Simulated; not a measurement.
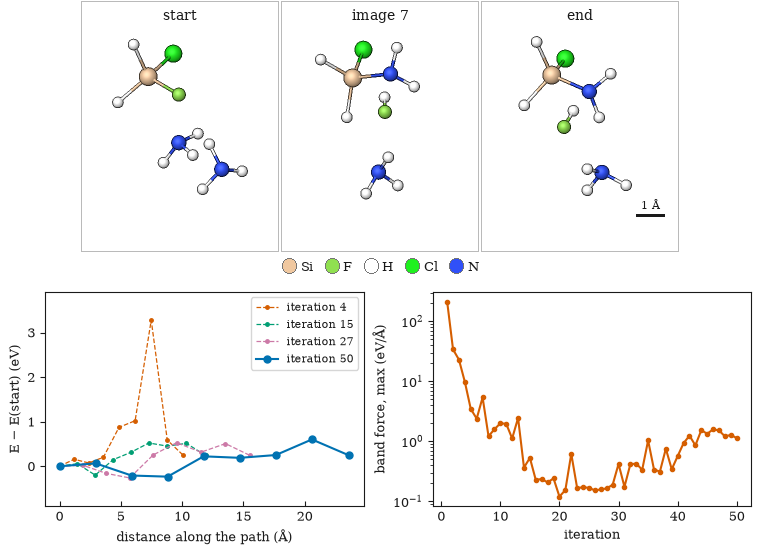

NEB run on SiN2H8ClF. Images are numbered from 0 (start) to 8 (end). The plot follows the band through its iterations. The picture is a ball-and-stick view, seen from a free direction.

Level of theory: RKS BHLYP/def2-SVP. Run with 7 movable images; climbing image; force threshold 0.05 eV/Å; iteration limit 50; starting path through a guess of the saddle point.

**How did the profile develop, and is the result final?**

The result isn't final. The band hadn't converged when the run stopped after 50 iterations. The largest component of the band force went from 210 to 1.1 eV/Å. The barrier read from it is provisional: over the last two iterations the highest image moved from 0.63 eV to 0.60 eV. The first iteration put the highest image at 53.09 eV. Relative to the start the highest point is image 7 at +0.60 eV and the end lies at +0.24 eV, but the profile dips to −0.23 eV at image 3 on the way, so there may be more than one step; on an unconverged band the side maxima are provisional.

The BHLYP/def2-SVP path search behind this (13 atoms in its input) lasted 19 min of wall time on 2 threads of Arm Neoverse V2, with a peak memory of 0.28 GiB. The host was shared, so the time is rough. The program was a development build.
